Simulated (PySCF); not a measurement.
## Electronic structure of C14H16Si (SiPh2Me2) in real space

```xyz
31

Si   -0.9463   -0.0060   -0.6571
C    -0.9492   -0.0053    1.2281
C    -0.5328    1.1362    1.9333
C    -0.5022    1.1554    3.3261
C    -0.8901    0.0257    4.0468
C    -1.3065   -1.1177    3.3678
C    -1.3344   -1.1296    1.9730
H    -0.2184    2.0298    1.3848
H    -0.1738    2.0549    3.8531
H    -0.8672    0.0375    5.1394
H    -1.6116   -2.0057    3.9272
H    -1.6645   -2.0365    1.4585
C     0.8461    0.0064   -1.2495
C     1.9132   -0.2562   -0.3774
C     3.2311   -0.2714   -0.8340
C     3.5069   -0.0221   -2.1771
C     2.4608    0.2422   -3.0615
C     1.1467    0.2556   -2.5986
H     1.7101   -0.4491    0.6801
H     4.0472   -0.4776   -0.1367
H     4.5389   -0.0324   -2.5367
H     2.6717    0.4397   -4.1157
H     0.3402    0.4670   -3.3083
C    -1.8200    1.5328   -1.2974
H    -1.8839    1.5231   -2.3971
H    -1.2838    2.4476   -1.0017
H    -2.8448    1.5920   -0.8987
C    -1.8049   -1.5463   -1.3099
H    -2.8520   -1.6002   -0.9722
H    -1.2854   -2.4606   -0.9840
H    -1.8025   -1.5397   -2.4111
```

Geometry: PBE0-D3(BJ)/def2-SVP.

Level of theory: PBE0/pcSseg-1, SCF density, gas phase, non-relativistic in PySCF.

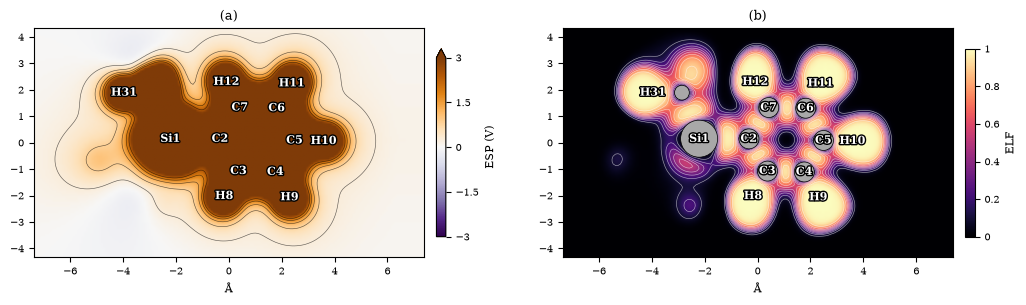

Figure 1. (a) electrostatic potential; (b) ELF on the plane of atoms C4, C5 and H10. Grey discs cover the atomic cores in the ELF map.

Q: Describe what can be read from this map.

A: The plane passes through Si, C and H nuclei.
C–C (1.39 Å): the ELF peaks at about 0.95 between the atoms: localised, covalent bonding.
C–Si (1.89 Å): the ELF peaks at about 0.95 between the atoms, as expected for a shared electron pair.
C–H (1.09 Å): the ELF climbs to about 1 towards the hydrogen, as it does in any bond to H; an ordinary covalent bond to hydrogen.
The potential has no marked negative region in this plane.

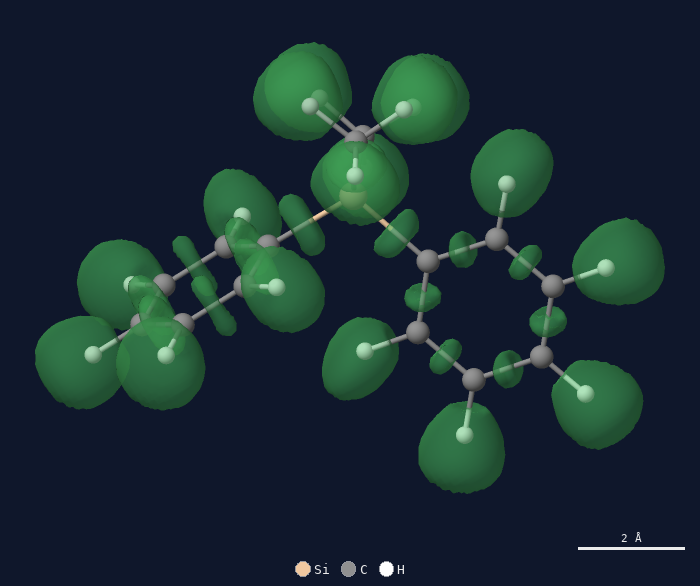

Figure 2. Isosurface of the ELF at 0.85 (green), seen across its widest extent. Only the valence region is drawn (cores and ρ < 0.01 e/Å³ removed).

Q: Describe the localisation domains.

A: At this value the surface marks out twelve regions between bonded C–C atoms (shared pairs), four regions between bonded C–Si atoms (shared pairs) and 16 regions around hydrogen nuclei.


 C–Si (1.88 Å): the ELF peaks at about 0.95 between the atoms (a covalent bond).

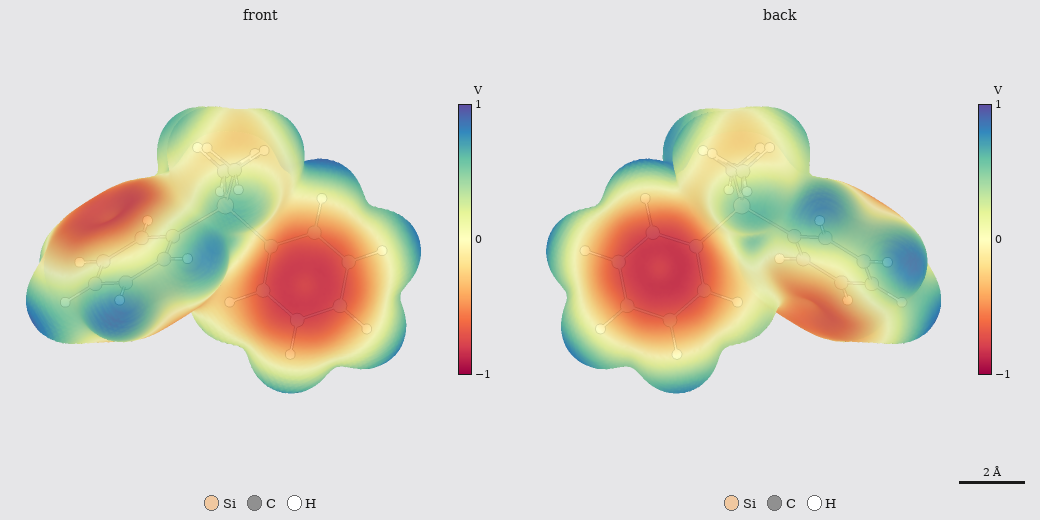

Figure 3. The electrostatic potential painted on the density surface at 0.002 e/bohr³, seen from the front and from behind; the colour scale runs from red (negative) to blue (positive).

Q: Which sites attract a positive test charge, and which a negative one?

A: A positive charge is drawn to the negative regions and a negative charge to the positive ones. The most negative region (about −0.8 V) lies over the π face of the C atoms, the most positive (about +0.9 V) over the H and Si atoms.

Timing: the PBE0/pcSseg-1 NMR shielding run behind this (31 atoms in its input) took 86 s on 2 threads of Intel Xeon 6975P-C, with a peak memory of 2.6 GiB. The host was shared with other jobs, which can slow a run.
